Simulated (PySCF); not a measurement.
# AtH₅: frequency calculation

- system: AtH₅
- method: RKS-based PBE0, At def2-TZVP with ECP60, H def2-TZVP; non-relativistic Hamiltonian with a scalar-relativistic core potential; density fitting (PySCF 2.14.0)

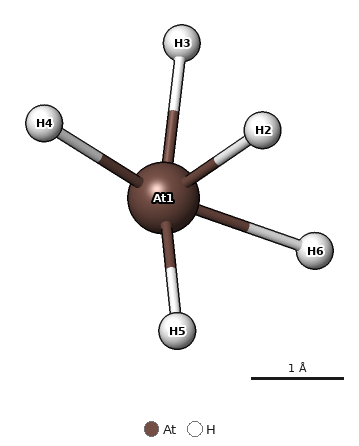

Figure 1. The structure as given in the input (ball-and-stick view, seen at a tilt; atoms are numbered from 1 in the order of the input).

## Summary

| quantity | value |
| --- | --- |
| outcome | converged |
| total energy | −265.174136 hartree |
| HOMO | −6.27 eV |
| LUMO | −2.10 eV |
| zero-point energy | 0.029699 hartree |
| dipole moment | 0.86 D |
| wavenumbers, lowest and highest | 524 and 1981 cm⁻¹ |
| hardware | 2 threads of Arm Neoverse N1, 98 GiB of memory available, shared host |
| wall time | 49 s (CPU time 82 s) |
| peak memory | 1.2 GiB |

## Input file
```python
from pyscf import gto, scf, dft
mol = gto.M(atom='''
At     0.000000     0.000000    -0.013096
H     -0.000000     0.000000     1.708984
H      1.916207    -0.000000     0.264481
H     -0.000000     1.916207     0.264481
H     -1.916207    -0.000000     0.264481
H     -0.000000    -1.916207     0.264481''',
    basis={'At': 'def2-TZVP', 'H': 'def2-TZVP'},
    ecp={'At': 'def2-TZVP'},
    charge=0, spin=0)
mf = dft.RKS(mol, xc='PBE0')
mf.grids.atom_grid = (75, 302)
aux = {'At': 'def2-universal-JKFIT', 'H': 'def2-universal-JKFIT'}
mf = mf.density_fit(auxbasis=aux)
mf.conv_tol = 1e-09
mf.diis_space = 10
mf.max_cycle = 60
mf.verbose = 4
mf.kernel()
```

The script is an equivalent of the set-up of the self-consistent field. The run itself was carried out by a driver, which started from the orbitals of the step before it where there was one and computed the further properties.

Launch command:
```bash
OMP_NUM_THREADS=2 python axn.py task.json out
```

## What the program printed
```
init E= -265.17413597998
  HOMO = -0.230263924505222  LUMO = -0.0773362782632283  gap/eV = 4.16137
cycle= 1 E= -265.174135979979  delta_E= 7.96e-13  |g|= 1.41e-06  |ddm|= 2.95e-06
  HOMO = -0.230263974472451  LUMO = -0.0773365071024541  gap/eV = 4.16137
Extra cycle  E= -265.174135979976  delta_E= 2.56e-12  |g|= 1.63e-06  |ddm|= 2.64e-06
converged SCF energy = -265.174135979976
```

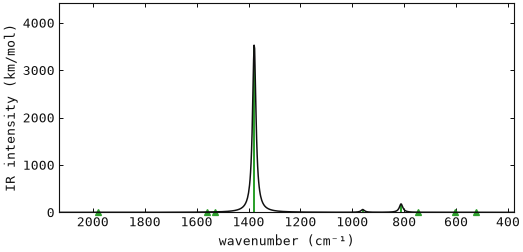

Figure 2. Harmonic infrared spectrum, unscaled: sticks (degenerate modes added up, dark ones marked on the axis) with a Lorentzian envelope of 16 cm⁻¹ full width, scaled to the tallest stick. 12 modes from 524 to 1981 cm⁻¹, none imaginary. The strongest line is at 1378 cm⁻¹ (3530 km/mol). All modes, in cm⁻¹ (km/mol): 524 (0.0), 604 (0.0), 604 (0.0), 746 (0.0), 812 (177), 960 (29), 960 (29), 1378 (1765), 1378 (1765), 1528 (1.4), 1562 (0.0), 1981 (2.2).
